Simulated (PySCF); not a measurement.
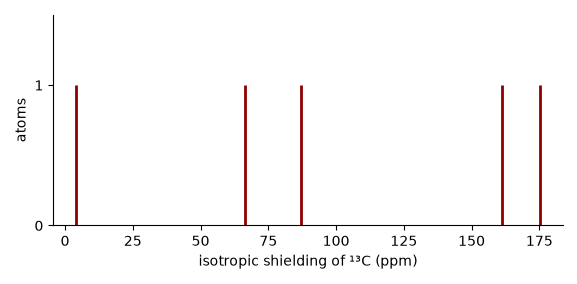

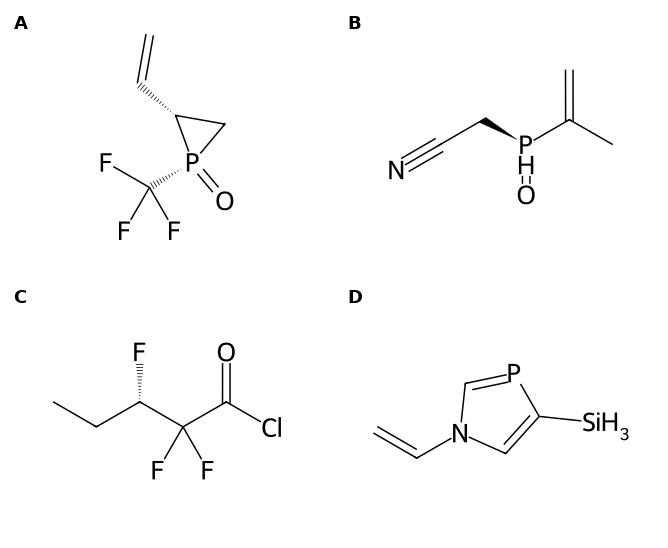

The sticks are computed shieldings of one of the molecules, for one fixed geometry (GFN2-xTB) with near-equal lines merged to their mean. Low shielding means a high chemical shift. Method: GIAO PBE0/pcSseg-1 NMR shielding, non-relativistic, gas phase (PySCF 2.14.0).

> Which molecule gives this pattern?

C, `CC[C@H](F)C(F)(F)C(=O)Cl`. Its 5 C atoms give lines at 4.2, 66.4, 87.0, 161.1, 175.1 ppm.

The geometry is semi-empirical. Around P, Si such bond lengths and angles can be off by a tenth of an ångström or more and by several degrees, and values that hang on the shape move with them.

Cost: 4 timed runs behind this (PBE0/pcSseg-1 NMR shielding; inputs of 16 atoms) needed 69 s to 2.3 min of wall time each, on one thread (processor not recorded).
